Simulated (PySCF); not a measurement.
**C₂H₇FOSi₂: core binding energies at several levels of theory**

Aim: compute the core binding energies of C₂H₇FOSi₂ (`O[Si@H]1C[Si@H](F)C1`) at several levels, and see how far they spread and what each costs.

Computed with PySCF 2.14.0, with density-fitted response routines of our own, on a single molecule in the gas phase. Atoms are numbered from 0 throughout.

## (1) The starting structure

13 atoms, charge 0, multiplicity 1; geometry from: GFN2-xTB. The atoms were then displaced at random by about 0.01 Å, so the start is not that level's minimum.

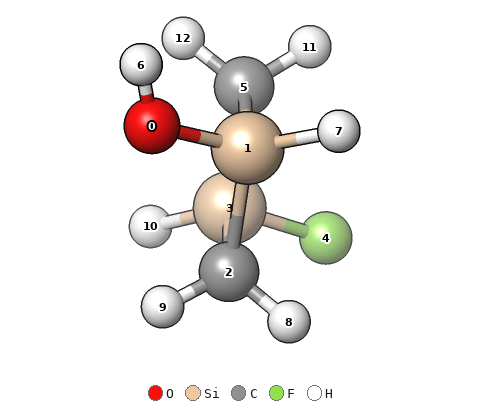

The starting geometry (oxygen red, silicon light orange, carbon grey, fluorine green, hydrogen white), atoms numbered.

## (2) Relaxing the molecule at PBE0-D3(BJ)/def2-SVP

Job settings and geometry (Å):

```
{"job": {"xc": "PBE0", "basis": "def2-SVP", "d3": "d3bj", "grid": 1, "shake": 0.01, "kind": "geom"}, "charge": 0, "multiplicity": 1}
O      1.466980    -1.384640    -1.297590
Si     1.030600     0.013970    -0.536900
C     -0.755010     0.478460    -1.092150
Si    -1.345940     0.283820     0.695430
F     -1.777620     1.719190     1.312190
C      0.369810    -0.220640     1.248750
H      2.222770    -1.864430    -1.042450
H      2.108120     1.027380    -0.671180
H     -0.845350     1.488080    -1.467870
H     -1.168330    -0.204080    -1.799020
H     -2.539790    -0.553370     1.008520
H      0.813790     0.428840     2.008710
H      0.425800    -1.229470     1.623260
```

Started as:

```console
> OMP_NUM_THREADS=1 python probes_run.py task.json out
```

One launch serves the whole session: the jobs run in the order shown.

The log of the run:

```text
step   0  E = -833.70562932  max force = 0.028555
step   1  E = -833.70945220  max force = 0.008859
step   2  E = -833.71104393  max force = 0.003127
step   3  E = -833.71129842  max force = 0.001587
step   4  E = -833.71132436  max force = 0.000906
step   5  E = -833.71133361  max force = 0.000367
optimisation converged
```

Wall time 37 s (1 thread of Arm Neoverse V2, shared host); peak memory 0.51 GiB.

Step by step:

| step | energy from step 0 (eV) | largest force component (eV/Å) |
| --- | --- | --- |
| 0 | 0.0000 | 1.4684 |
| 1 | -0.1040 | 0.4555 |
| 2 | -0.1473 | 0.1608 |
| 3 | -0.1543 | 0.0816 |
| 4 | -0.1550 | 0.0466 |
| 5 | -0.1552 | 0.0189 |

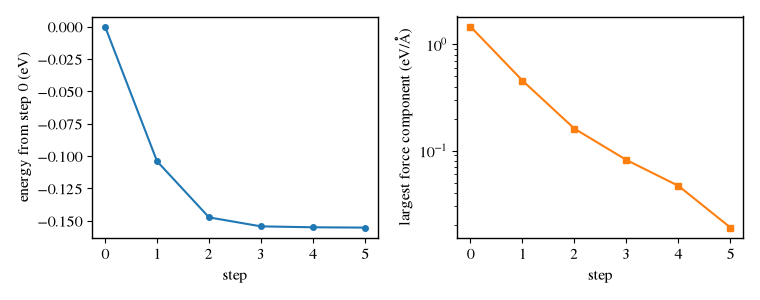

Energy and largest force along the relaxation.

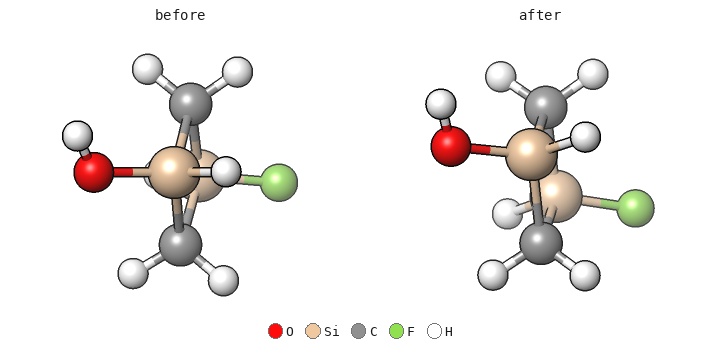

The geometry before (left) and after (right).

Close pairs (by a distance rule), those that changed most:

| bond | before (Å) | after (Å) | change (Å) |
| --- | --- | --- | --- |
| Si1–C2 | 1.927 | 1.890 | -0.037 |
| C2–H9 | 1.066 | 1.102 | +0.036 |
| O0–H6 | 0.931 | 0.962 | +0.031 |
| C5–H12 | 1.078 | 1.102 | +0.024 |
| C2–H8 | 1.081 | 1.101 | +0.020 |
| O0–Si1 | 1.651 | 1.668 | +0.017 |
| Si1–C5 | 1.918 | 1.904 | -0.015 |
| Si3–C5 | 1.872 | 1.886 | +0.014 |

The next job starts from the end point, and lists it.

| at the end point | value |
| --- | --- |
| point group (found at 0.08 Å tolerance) | C1 |
| rotational constants (GHz, main isotopes) | 5.468, 1.405, 1.297 |
| dipole moment (D) | 2.23 |

## (3) X-ray photoelectron lines: SCAN, X2C

Job settings and geometry (Å):

```
{"job": {"kind": "xps"}, "charge": 0, "multiplicity": 1}
O      1.587891    -1.548228    -0.868309
Si     1.069033    -0.098200    -0.227561
C     -0.375124     0.568365    -1.248069
Si    -1.445287     0.420598     0.297989
F     -1.936115     1.879306     0.839858
C     -0.019017    -0.261455     1.325852
H      2.356006    -1.954834    -0.456865
H      2.219128     0.842355    -0.045410
H     -0.255327     1.588051    -1.645551
H     -0.666136    -0.095244    -2.078364
H     -2.664158    -0.429934     0.185645
H      0.269821     0.374469     2.177933
H     -0.159745    -1.290601     1.692502
```

Level: delta-SCF UKS SCAN, pcX-2 on the ionised atom, pcseg-1 elsewhere, spin-free X2C.

The log of the run:

```text
ground state, core basis on atom 0 (O), 158 functions
  cycle   1  E = -835.51924859  |g| = 1.07e+00
  cycle   2  E = -835.03018029  |g| = 1.90e+00
  cycle   3  E = -835.72452307  |g| = 2.67e-01
  cycle   4  E = -835.73925061  |g| = 7.82e-02
  cycle   5  E = -835.74080298  |g| = 1.33e-02
  cycle   6  E = -835.74084069  |g| = 6.56e-03
  cycle   7  E = -835.74084665  |g| = 3.43e-03
  cycle   8  E = -835.74085060  |g| = 8.49e-04
  cycle   9  E = -835.74085116  |g| = 1.06e-04
  E(ground) = -835.80314512 Eh
hole in O 1s of atom 0
  cycle   1  E = -815.13023347  |g| = 2.22e+00
  cycle   2  E = -813.07717511  |g| = 2.57e+00
  cycle   3  E = -815.67862023  |g| = 7.20e-01
  cycle   4  E = -815.89290069  |g| = 3.79e-01
  cycle   5  E = -815.93778676  |g| = 1.64e-01
  cycle   6  E = -815.94552801  |g| = 5.58e-02
  cycle   7  E = -815.94694209  |g| = 1.31e-02
  cycle   8  E = -815.94702807  |g| = 4.64e-03
  cycle   9  E = -815.94704136  |g| = 9.57e-04
  cycle  10  E = -815.94704257  |g| = 6.43e-04
  cycle  11  E = -815.94704251  |g| = 2.05e-04
  E(ion) = -816.01067174 Eh   <S^2> = 0.7617   hole on atom = 1.000   binding energy = 538.581 eV
ground state, core basis on atom 1 (Si), 169 functions
  cycle   1  E = -835.81057890  |g| = 2.96e-01
  cycle   2  E = -835.80896574  |g| = 1.22e-01
  cycle   3  E = -835.80721974  |g| = 1.51e-01
  cycle   4  E = -835.81150022  |g| = 1.50e-02
  cycle   5  E = -835.81153648  |g| = 2.24e-03
  cycle   6  E = -835.81154048  |g| = 4.01e-04
  E(ground) = -835.83580537 Eh
hole in Si 1s of atom 1
  cycle   1  E = -766.86450599  |g| = 4.35e+00
  cycle   2  E = -766.84324242  |g| = 2.22e+00
  cycle   3  E = -767.45245908  |g| = 9.10e-01
  cycle   4  E = -767.87304345  |g| = 3.50e-01
  cycle   5  E = -767.90836583  |g| = 1.85e-01
  cycle   6  E = -767.92270415  |g| = 3.53e-02
  cycle   7  E = -767.92307886  |g| = 1.90e-02
  cycle   8  E = -767.92326964  |g| = 3.82e-03
  cycle   9  E = -767.92327530  |g| = 1.58e-03
  cycle  10  E = -767.92327563  |g| = 4.86e-04
  E(ion) = -767.95482984 Eh   <S^2> = 0.7523   hole on atom = 1.000   binding energy = 1847.135 eV
hole in Si 2p of atom 1
  cycle   1  E = -831.52685519  |g| = 1.24e+00
  cycle   2  E = -831.29692417  |g| = 1.21e+00
  cycle   3  E = -831.79111626  |g| = 3.42e-01
  cycle   4  E = -831.84608100  |g| = 1.31e-01
  cycle   5  E = -831.85045136  |g| = 6.60e-02
  cycle   6  E = -831.85236880  |g| = 1.44e-02
  cycle   7  E = -831.85246262  |g| = 5.78e-03
  cycle   8  E = -831.85248066  |g| = 7.02e-04
  cycle   9  E = -831.85248087  |g| = 4.96e-04
  E(ion) = -831.88719581 Eh   <S^2> = 0.7514   hole on atom = 1.003   binding energy = 107.447 eV
  2p3/2 = 107.203 eV   2p1/2 = 107.828 eV
ground state, core basis on atom 2 (C), 158 functions
  cycle   1  E = -835.71046873  |g| = 6.35e-02
  cycle   2  E = -835.71037925  |g| = 3.68e-02
  cycle   3  E = -835.71056669  |g| = 2.63e-02
  cycle   4  E = -835.71071143  |g| = 7.24e-03
  cycle   5  E = -835.71072169  |g| = 8.76e-04
  cycle   6  E = -835.71072339  |g| = 3.50e-04
  E(ground) = -835.77562276 Eh
hole in C 1s of atom 2
  cycle   1  E = -824.48284840  |g| = 1.51e+00
  cycle   2  E = -823.78129843  |g| = 1.83e+00
  cycle   3  E = -825.01399446  |g| = 3.52e-01
  cycle   4  E = -825.05038766  |g| = 2.02e-01
  cycle   5  E = -825.06387003  |g| = 6.03e-02
  cycle   6  E = -825.06489683  |g| = 1.99e-02
  cycle   7  E = -825.06506771  |g| = 7.45e-03
  cycle   8  E = -825.06509954  |g| = 1.59e-03
  cycle   9  E = -825.06510232  |g| = 7.15e-04
  cycle  10  E = -825.06510136  |g| = 3.62e-04
  E(ion) = -825.12862288 Eh   <S^2> = 0.7678   hole on atom = 1.000   binding energy = 289.720 eV
ground state, core basis on atom 3 (Si), 169 functions
  cycle   1  E = -835.81213424  |g| = 2.89e-01
  cycle   2  E = -835.81220897  |g| = 4.88e-02
  cycle   3  E = -835.81214816  |g| = 4.39e-02
  cycle   4  E = -835.81244520  |g| = 1.41e-02
  cycle   5  E = -835.81247765  |g| = 1.89e-03
  cycle   6  E = -835.81247896  |g| = 1.91e-04
  E(ground) = -835.83666473 Eh
hole in Si 1s of atom 3
  cycle   1  E = -766.85354057  |g| = 4.35e+00
  cycle   2  E = -764.83477973  |g| = 2.74e+00
  cycle   3  E = -756.74245361  |g| = 3.58e+00
  cycle   4  E = -767.37695105  |g| = 1.12e+00
  cycle   5  E = -767.74965403  |g| = 6.92e-01
  cycle   6  E = -767.90329974  |g| = 1.01e-01
  cycle   7  E = -767.90654124  |g| = 8.10e-02
  cycle   8  E = -767.90951583  |g| = 2.31e-02
  cycle   9  E = -767.90978822  |g| = 6.60e-03
  cycle  10  E = -767.90980795  |g| = 2.10e-03
  cycle  11  E = -767.90980744  |g| = 7.84e-04
  cycle  12  E = -767.90980746  |g| = 1.80e-04
  E(ion) = -767.94257110 Eh   <S^2> = 0.7523   hole on atom = 1.000   binding energy = 1847.492 eV
hole in Si 2p of atom 3
  cycle   1  E = -831.51595679  |g| = 1.24e+00
  cycle   2  E = -830.96758639  |g| = 1.41e+00
  cycle   3  E = -831.71606429  |g| = 4.87e-01
  cycle   4  E = -831.82895921  |g| = 1.65e-01
  cycle   5  E = -831.83505432  |g| = 9.05e-02
  cycle   6  E = -831.83878090  |g| = 1.77e-02
  cycle   7  E = -831.83891983  |g| = 8.39e-03
  cycle   8  E = -831.83895733  |g| = 2.49e-03
  cycle   9  E = -831.83895780  |g| = 1.31e-03
  cycle  10  E = -831.83896087  |g| = 2.93e-04
  E(ion) = -831.87421290 Eh   <S^2> = 0.7513   hole on atom = 1.003   binding energy = 107.824 eV
  2p3/2 = 107.552 eV   2p1/2 = 108.180 eV
ground state, core basis on atom 4 (F), 158 functions
  cycle   1  E = -835.75290809  |g| = 1.25e-01
  cycle   2  E = -835.75219360  |g| = 9.14e-02
  cycle   3  E = -835.75275875  |g| = 6.82e-02
  cycle   4  E = -835.75336336  |g| = 7.20e-03
  cycle   5  E = -835.75337946  |g| = 5.42e-04
  cycle   6  E = -835.75338043  |g| = 2.63e-04
  E(ground) = -835.82189188 Eh
hole in F 1s of atom 4
  cycle   1  E = -809.41962247  |g| = 2.58e+00
  cycle   2  E = -809.31109690  |g| = 2.14e+00
  cycle   3  E = -810.26465907  |g| = 3.56e-01
  cycle   4  E = -810.28483063  |g| = 2.46e-01
  cycle   5  E = -810.31823612  |g| = 4.48e-02
  cycle   6  E = -810.31878048  |g| = 2.61e-02
  cycle   7  E = -810.31906471  |g| = 6.12e-03
  cycle   8  E = -810.31908028  |g| = 2.04e-03
  cycle   9  E = -810.31908267  |g| = 3.45e-04
  E(ion) = -810.39426044 Eh   <S^2> = 0.7566   hole on atom = 1.000   binding energy = 691.921 eV
```

Run time: 49 s. Hardware: 1 thread of Arm Neoverse V2, shared host; peak memory 0.64 GiB.

The holes in one table. −ε is the ground-state orbital energy:

| hole | stands for | environment | ΔSCF (eV; 2p as the shell's mean) | −ε (eV) | ⟨S²⟩ |
| --- | --- | --- | --- | --- | --- |
| O1s on O0 | O0 | oxygen bonded to Si, H | 538.58 | 516.8 | 0.762 |
| Si1s on Si1 | Si1 | silicon bonded to 2 C, O, H, in a 4-membered ring | 1847.14 | 1793.9 | 0.752 |
| Si2p on Si1 | Si1 | silicon bonded to 2 C, O, H, in a 4-membered ring | 107.41 | 96.7 | 0.751 |
| C1s on C2 | C2, C5 | sp3 CH2 bonded to 2 Si | 289.72 | 273.2 | 0.768 |
| Si1s on Si3 | Si3 | silicon bonded to 2 C, F, H, in a 4-membered ring | 1847.49 | 1794.3 | 0.752 |
| Si2p on Si3 | Si3 | silicon bonded to 2 C, F, H, in a 4-membered ring | 107.76 | 96.9 | 0.751 |
| F1s on F4 | F4 | fluorine bonded to Si | 691.92 | 666.1 | 0.757 |

Each hole run stands for the others of its class of like atoms.

With the spin-orbit splitting: Si1 2p3/2 107.20, 2p1/2 107.83 eV; Si3 2p3/2 107.55, 2p1/2 108.18 eV. The table gives each 2p level as the mean over the whole 2p shell (two parts 2p3/2, one part 2p1/2), which differs a little from the single hole in the log.

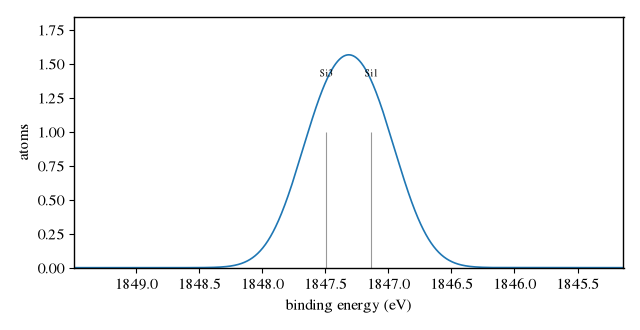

The Si1s photoelectron lines, weighted by the number of atoms. Lines are broadened to a width of 0.60 eV (Gaussian).

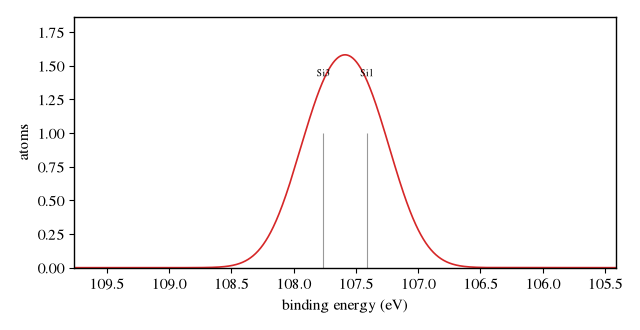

The Si2p photoelectron lines, weighted by the number of atoms. Lines are broadened to a width of 0.60 eV (Gaussian).

## (4) Core-electron binding energies: B3LYP, X2C

Same as in step 3 but for these lines:

```diff
@@ -1,2 +1,2 @@
-{"job": {"kind": "xps"}, "charge": 0, "multiplicity": 1}
+{"job": {"kind": "xps", "xc": "B3LYP"}, "charge": 0, "multiplicity": 1}
 O      1.587891    -1.548228    -0.868309
```

Level: delta-SCF UKS B3LYP, pcX-2 on the ionised atom, pcseg-1 elsewhere, spin-free X2C.

The log of the run:

```text
ground state, core basis on atom 0 (O), 158 functions
  cycle   1  E = -835.68622367  |g| = 1.01e+00
  cycle   2  E = -835.36265305  |g| = 1.65e+00
  cycle   3  E = -835.86998045  |g| = 1.78e-01
  cycle   4  E = -835.87609028  |g| = 6.40e-02
  cycle   5  E = -835.87705823  |g| = 8.35e-03
  cycle   6  E = -835.87707154  |g| = 3.54e-03
  cycle   7  E = -835.87707229  |g| = 1.10e-03
  cycle   8  E = -835.87707412  |g| = 2.62e-04
  E(ground) = -835.87637500 Eh
hole in O 1s of atom 0
  cycle   1  E = -815.28151698  |g| = 2.23e+00
  cycle   2  E = -814.87764046  |g| = 2.16e+00
  cycle   3  E = -816.04689125  |g| = 3.47e-01
  cycle   4  E = -816.07597587  |g| = 1.70e-01
  cycle   5  E = -816.09111223  |g| = 3.44e-02
  cycle   6  E = -816.09164184  |g| = 7.31e-03
  cycle   7  E = -816.09167193  |g| = 2.38e-03
  cycle   8  E = -816.09167316  |g| = 1.36e-03
  cycle   9  E = -816.09167465  |g| = 3.53e-04
  E(ion) = -816.09108766 Eh   <S^2> = 0.7567   hole on atom = 1.000   binding energy = 538.385 eV
ground state, core basis on atom 1 (Si), 169 functions
  cycle   1  E = -835.92098846  |g| = 1.70e-01
  cycle   2  E = -835.92077536  |g| = 6.89e-02
  cycle   3  E = -835.92078454  |g| = 6.23e-02
  cycle   4  E = -835.92147218  |g| = 1.18e-02
  cycle   5  E = -835.92149630  |g| = 1.25e-03
  cycle   6  E = -835.92149634  |g| = 9.97e-05
  E(ground) = -835.92117954 Eh
hole in Si 1s of atom 1
  cycle   1  E = -767.01239273  |g| = 4.39e+00
  cycle   2  E = -767.21568656  |g| = 2.09e+00
  cycle   3  E = -767.79836099  |g| = 7.52e-01
  cycle   4  E = -768.05045233  |g| = 3.03e-01
  cycle   5  E = -768.08201611  |g| = 1.28e-01
  cycle   6  E = -768.08891247  |g| = 1.74e-02
  cycle   7  E = -768.08901218  |g| = 9.16e-03
  cycle   8  E = -768.08905852  |g| = 5.81e-04
  cycle   9  E = -768.08905810  |g| = 1.88e-04
  E(ion) = -768.08868831 Eh   <S^2> = 0.7518   hole on atom = 1.000   binding energy = 1845.816 eV
hole in Si 2p of atom 1
  cycle   1  E = -831.64399488  |g| = 1.24e+00
  cycle   2  E = -831.55767087  |g| = 1.09e+00
  cycle   3  E = -831.93930720  |g| = 2.59e-01
  cycle   4  E = -831.96879476  |g| = 1.03e-01
  cycle   5  E = -831.97185820  |g| = 4.33e-02
  cycle   6  E = -831.97269251  |g| = 7.93e-03
  cycle   7  E = -831.97272419  |g| = 1.09e-03
  cycle   8  E = -831.97272583  |g| = 2.48e-04
  E(ion) = -831.97237111 Eh   <S^2> = 0.7517   hole on atom = 1.002   binding energy = 107.453 eV
  2p3/2 = 107.213 eV   2p1/2 = 107.833 eV
ground state, core basis on atom 2 (C), 158 functions
  cycle   1  E = -835.84735103  |g| = 4.58e-02
  cycle   2  E = -835.84730598  |g| = 2.70e-02
  cycle   3  E = -835.84740642  |g| = 1.91e-02
  cycle   4  E = -835.84747966  |g| = 3.88e-03
  cycle   5  E = -835.84748235  |g| = 5.23e-04
  cycle   6  E = -835.84748336  |g| = 1.68e-04
  E(ground) = -835.84674032 Eh
hole in C 1s of atom 2
  cycle   1  E = -824.62528078  |g| = 1.52e+00
  cycle   2  E = -824.06189920  |g| = 1.77e+00
  cycle   3  E = -825.16726260  |g| = 2.78e-01
  cycle   4  E = -825.19322671  |g| = 1.28e-01
  cycle   5  E = -825.19902664  |g| = 3.28e-02
  cycle   6  E = -825.19938018  |g| = 9.18e-03
  cycle   7  E = -825.19942141  |g| = 2.35e-03
  cycle   8  E = -825.19942550  |g| = 7.58e-04
  cycle   9  E = -825.19942614  |g| = 5.22e-04
  cycle  10  E = -825.19942641  |g| = 2.22e-04
  E(ion) = -825.19870829 Eh   <S^2> = 0.7600   hole on atom = 1.000   binding energy = 289.748 eV
ground state, core basis on atom 3 (Si), 169 functions
  cycle   1  E = -835.92209062  |g| = 1.68e-01
  cycle   2  E = -835.92222306  |g| = 4.60e-02
  cycle   3  E = -835.92233638  |g| = 2.75e-02
  cycle   4  E = -835.92246505  |g| = 7.39e-03
  cycle   5  E = -835.92247604  |g| = 1.11e-03
  cycle   6  E = -835.92247744  |g| = 1.87e-04
  E(ground) = -835.92206439 Eh
hole in Si 1s of atom 3
  cycle   1  E = -767.00335751  |g| = 4.39e+00
  cycle   2  E = -767.19019988  |g| = 2.10e+00
  cycle   3  E = -767.77626892  |g| = 7.77e-01
  cycle   4  E = -768.03876107  |g| = 3.20e-01
  cycle   5  E = -768.07019649  |g| = 1.25e-01
  cycle   6  E = -768.07645816  |g| = 1.95e-02
  cycle   7  E = -768.07659858  |g| = 9.31e-03
  cycle   8  E = -768.07664524  |g| = 6.19e-04
  cycle   9  E = -768.07664489  |g| = 1.75e-04
  E(ion) = -768.07619646 Eh   <S^2> = 0.7517   hole on atom = 1.000   binding energy = 1846.180 eV
hole in Si 2p of atom 3
  cycle   1  E = -831.63493365  |g| = 1.23e+00
  cycle   2  E = -831.55399381  |g| = 1.09e+00
  cycle   3  E = -831.92454254  |g| = 2.78e-01
  cycle   4  E = -831.95667828  |g| = 1.03e-01
  cycle   5  E = -831.95940324  |g| = 3.95e-02
  cycle   6  E = -831.96009168  |g| = 8.47e-03
  cycle   7  E = -831.96012990  |g| = 1.10e-03
  cycle   8  E = -831.96012976  |g| = 2.98e-04
  E(ion) = -831.95968446 Eh   <S^2> = 0.7515   hole on atom = 1.002   binding energy = 107.822 eV
  2p3/2 = 107.552 eV   2p1/2 = 108.175 eV
ground state, core basis on atom 4 (F), 158 functions
  cycle   1  E = -835.89721272  |g| = 8.49e-02
  cycle   2  E = -835.89704213  |g| = 5.15e-02
  cycle   3  E = -835.89722780  |g| = 3.95e-02
  cycle   4  E = -835.89744024  |g| = 4.18e-03
  cycle   5  E = -835.89744436  |g| = 2.90e-04
  E(ground) = -835.89728434 Eh
hole in F 1s of atom 4
  cycle   1  E = -809.57456411  |g| = 2.60e+00
  cycle   2  E = -809.60703256  |g| = 2.09e+00
  cycle   3  E = -810.45642310  |g| = 2.70e-01
  cycle   4  E = -810.46761185  |g| = 1.52e-01
  cycle   5  E = -810.48035687  |g| = 1.78e-02
  cycle   6  E = -810.48048221  |g| = 7.52e-03
  cycle   7  E = -810.48050780  |g| = 2.36e-03
  cycle   8  E = -810.48050925  |g| = 5.94e-04
  cycle   9  E = -810.48050940  |g| = 1.16e-04
  E(ion) = -810.48061509 Eh   <S^2> = 0.7545   hole on atom = 1.000   binding energy = 691.623 eV
```

It took 58 s on 1 thread of Arm Neoverse V2, shared host; peak memory 0.75 GiB.

Binding energies by hole, beside the orbital energy of the ground state; the difference holds orbital relaxation and, for a density functional, its self-interaction error:

| hole | stands for | environment | ΔSCF (eV; 2p as the shell's mean) | −ε (eV) | ⟨S²⟩ |
| --- | --- | --- | --- | --- | --- |
| O1s on O0 | O0 | oxygen bonded to Si, H | 538.39 | 521.0 | 0.757 |
| Si1s on Si1 | Si1 | silicon bonded to 2 C, O, H, in a 4-membered ring | 1845.82 | 1803.5 | 0.752 |
| Si2p on Si1 | Si1 | silicon bonded to 2 C, O, H, in a 4-membered ring | 107.42 | 99.3 | 0.752 |
| C1s on C2 | C2, C5 | sp3 CH2 bonded to 2 Si | 289.75 | 276.5 | 0.760 |
| Si1s on Si3 | Si3 | silicon bonded to 2 C, F, H, in a 4-membered ring | 1846.18 | 1803.7 | 0.752 |
| Si2p on Si3 | Si3 | silicon bonded to 2 C, F, H, in a 4-membered ring | 107.76 | 99.5 | 0.752 |
| F1s on F4 | F4 | fluorine bonded to Si | 691.62 | 671.6 | 0.754 |

Each hole run stands for the others of its class of like atoms.

With the spin-orbit splitting: Si1 2p3/2 107.21, 2p1/2 107.83 eV; Si3 2p3/2 107.55, 2p1/2 108.17 eV. The table gives each 2p level as the mean over the whole 2p shell (two parts 2p3/2, one part 2p1/2), which differs a little from the single hole in the log.

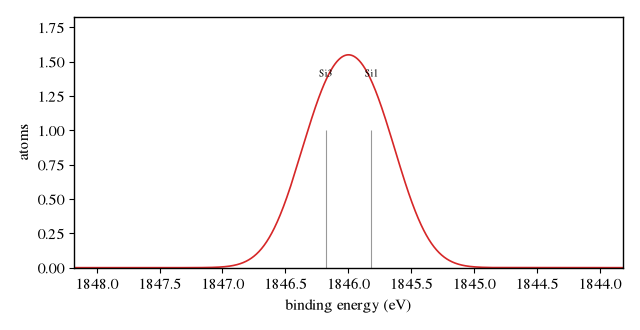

The Si1s photoelectron lines, weighted by the number of atoms. Lines are broadened to a width of 0.60 eV (Gaussian).

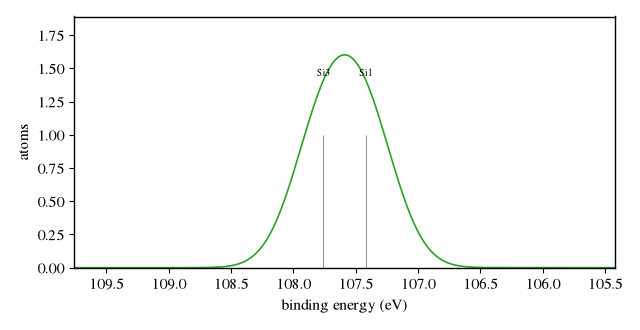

The Si2p photoelectron lines, weighted by the number of atoms. Lines are broadened to a width of 0.60 eV (Gaussian).

[end of part 1 of 4]
